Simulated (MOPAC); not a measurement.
**[C3H3]− (SMILES C#C[CH2-]): PM3 (COSMO thf)**

Aim: the vertical singlet–triplet gap of [C3H3]− at PM3 (COSMO thf), from 2 runs. The job is set up through an ASE script.

The results are computed with MOPAC 23.2.5.

4 further runs of the same task are left out: 2 that didn't finish, 2 set aside as unsound or not needed.

### 1 The molecule

[C3H3]− has 6 atoms, charge -1, and is taken as a singlet. SMILES: `C#C[CH2-]`. The shape is that of a GFN2-xTB optimisation.

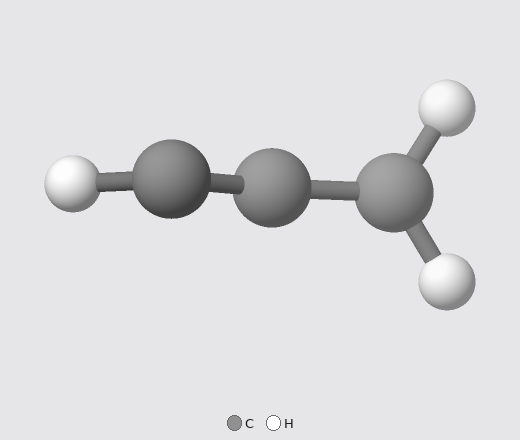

The structure, seen from a chosen angle (carbon grey, hydrogen white).

### 2 A single-point energy at PM3 (COSMO thf)

mol.xyz

```xyz
6

C     -1.120160    -0.982420    -0.458390
C     -0.252910    -0.138410    -0.126320
C      0.818480     0.476380     0.400200
H     -2.013560    -0.849860    -1.070370
H      1.769820     0.549390    -0.130810
H      0.798330     0.944930     1.385710
```

run.py

```python
from ase.calculators.mopac import MOPAC
from ase.io import read

mol = read("mol.xyz")
calc = MOPAC(label="job", method="PM3", task="1SCF GRADIENTS PRECISE MULLIK EPS=7.43 THREADS=1 AUX(PRECISION=6)", charge=-1)
mol.calc = calc
energy = mol.get_potential_energy()
print(f"heat of formation: {energy:.6f} eV")
print("forces (eV/A):")
for sym, f in zip(mol.get_chemical_symbols(), mol.get_forces()):
    print(f"{sym:2s} {f[0]:10.5f} {f[1]:10.5f} {f[2]:10.5f}")
print("dipole (e A):", mol.get_dipole_moment().round(4))
homo, lumo = calc.get_homo_lumo_levels()
print(f"HOMO {homo:.3f} eV, LUMO {lumo:.3f} eV, gap {lumo - homo:.3f} eV")
```

Run with:

```sh
$ export ASE_MOPAC_COMMAND="mopac PREFIX.mop > /dev/null 2>&1"
$ python run.py
```

Log:

```text
heat of formation: 0.460227 eV
forces (eV/A):
C    -0.31814    1.38946   -0.59388
C     0.90868   -0.69375    0.78955
C    -0.51389   -0.10722   -0.33119
H     0.34708   -0.46953    0.35830
H    -0.36301   -0.00283    0.12184
H    -0.06072   -0.11613   -0.34462
dipole (e A): [ 0.0883  0.4718 -0.0689]
HOMO -6.053 eV, LUMO 3.122 eV, gap 9.175 eV
```

The calculator wrote job.mop:

```
PM3 1SCF GRADIENTS PRECISE MULLIK EPS=7.43 THREADS=1 AUX(PRECISION=6) DISP RELSCF=0.0001 CHARGE=-1 
Title: ASE calculation

 C  -1.12016 1 -0.98242 1 -0.45839 1
 C  -0.25291 1 -0.13841 1 -0.12632 1
 C  0.81848 1 0.47638 1 0.4002 1
 H  -2.01356 1 -0.84986 1 -1.07037 1
 H  1.76982 1 0.54939 1 -0.13081 1
 H  0.79833 1 0.94493 1 1.38571 1
```

Run time: 1 s. Hardware: 1 thread of Arm Neoverse N1, shared host.

### 3 The triplet at the same level

mopac_ase.py

```python
from ase.calculators.mopac import MOPAC
from ase import Atoms

atoms = Atoms(
    ['C', 'C', 'C', 'H', 'H', 'H'],
    positions=[
        [-1.120160, -0.982420, -0.458390],
        [-0.252910, -0.138410, -0.126320],
        [0.818480, 0.476380, 0.400200],
        [-2.013560, -0.849860, -1.070370],
        [1.769820, 0.549390, -0.130810],
        [0.798330, 0.944930, 1.385710],
    ],
)
mopac = MOPAC(label="job", method="PM3", task="1SCF GRADIENTS MULLIK EPS=7.43 PRECISE AUX(PRECISION=6) THREADS=1 UHF TRIPLET", charge=-1)
atoms.calc = mopac
e = atoms.get_potential_energy()
print("energy / eV: %.6f" % e)
print("dipole (e A):", atoms.get_dipole_moment().round(4))
```

Run with:

```sh
$ export ASE_MOPAC_COMMAND="mopac PREFIX.mop > /dev/null 2>&1"
$ python mopac_ase.py
```

Log:

```text
energy / eV: 2.030841
dipole (e A): [0.3358 0.2565 0.1464]
```

The calculator wrote job.mop:

```
PM3 1SCF GRADIENTS MULLIK EPS=7.43 PRECISE AUX(PRECISION=6) THREADS=1 UHF TRIPLET DISP RELSCF=0.0001 CHARGE=-1 
Title: ASE calculation

 C  -1.12016 1 -0.98242 1 -0.45839 1
 C  -0.25291 1 -0.13841 1 -0.12632 1
 C  0.81848 1 0.47638 1 0.4002 1
 H  -2.01356 1 -0.84986 1 -1.07037 1
 H  1.76982 1 0.54939 1 -0.13081 1
 H  0.79833 1 0.94493 1 1.38571 1
```

Wall time 0.29 s (1 thread of Arm Neoverse N1, shared host).

### 4 Results

Level: PM3 (COSMO thf).

| quantity | value |
| --- | --- |
| singlet: total energy | -14.75335 Eh |
| singlet: HOMO energy | -6.05 eV |
| singlet: LUMO energy | 3.12 eV |
| singlet: HOMO–LUMO gap | 9.18 eV |
| singlet: heat of formation at this unrelaxed shape | 10.6 kcal/mol |
| singlet: largest force on an atom | 1.544 eV/Å |
| triplet: total energy | -14.69563 Eh |
| triplet: HOMO energy (over α and β) | -4.36 eV |
| triplet: heat of formation at this unrelaxed shape | 46.8 kcal/mol |
| triplet: ⟨S²⟩ | 2.034 |
| triplet: largest force on an atom | 3.260 eV/Å |
| vertical energy of the triplet above the singlet | 1.571 eV |

At this shape the triplet lies 1.57 eV (36 kcal/mol) above the singlet. The largest force (singlet) is 1.54 eV/Å: the shape isn't a stationary point for this species at this level. Mulliken charges (singlet) run from -0.73 on C3 to +0.21 on H4. Mulliken charges (triplet) run from -0.71 on C2 to +0.14 on H5.
